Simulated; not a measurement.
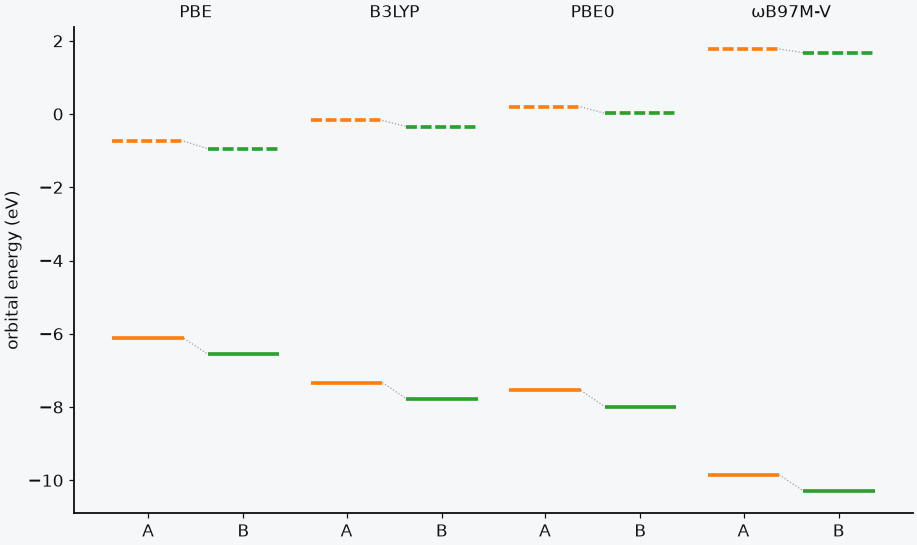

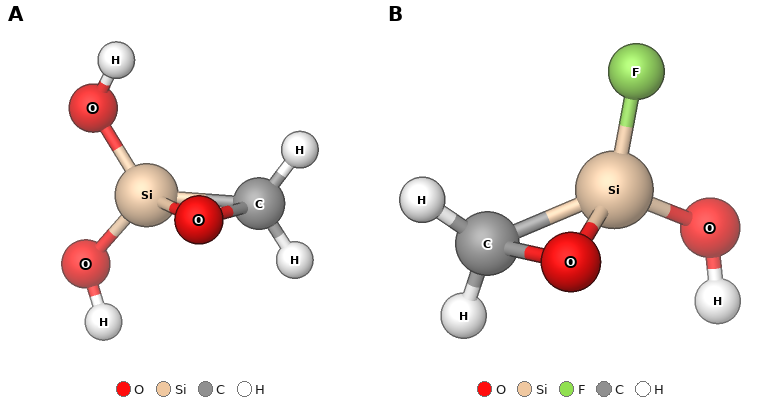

One change: A, CH₄O₃Si (SMILES O[Si]1(O)CO1), becomes B, CH₃FO₂Si (SMILES O[Si@@]1(F)CO1). OH on Si is replaced by F. HOMO (solid) and LUMO (dashed) computed in def2-TZVPP at PBE0-D4/def2-TZVP geometries, both minima by their frequencies, gas phase. Empty levels above zero depend strongly on the basis.

Question: What does the change do to HOMO and LUMO?

Answer: PBE: the HOMO falls by 0.43 eV, the LUMO falls by 0.20 eV, and the separation goes from 5.38 to 5.61 eV. B3LYP: the HOMO falls by 0.44 eV, the LUMO falls by 0.17 eV, and the separation goes from 7.16 to 7.43 eV. PBE0: the HOMO falls by 0.44 eV, the LUMO falls by 0.18 eV, and the separation goes from 7.74 to 8.01 eV. ωB97M-V: the HOMO falls by 0.44 eV, the LUMO falls by 0.10 eV, and the separation goes from 11.63 to 11.97 eV.

Question: Do the functionals agree on the effect?

Answer: They agree on the direction for both levels; the HOMO shift lies between −0.44 and −0.43 eV and the LUMO shift between −0.20 and −0.10 eV, while the separations themselves differ by up to 6.4 eV between functionals.
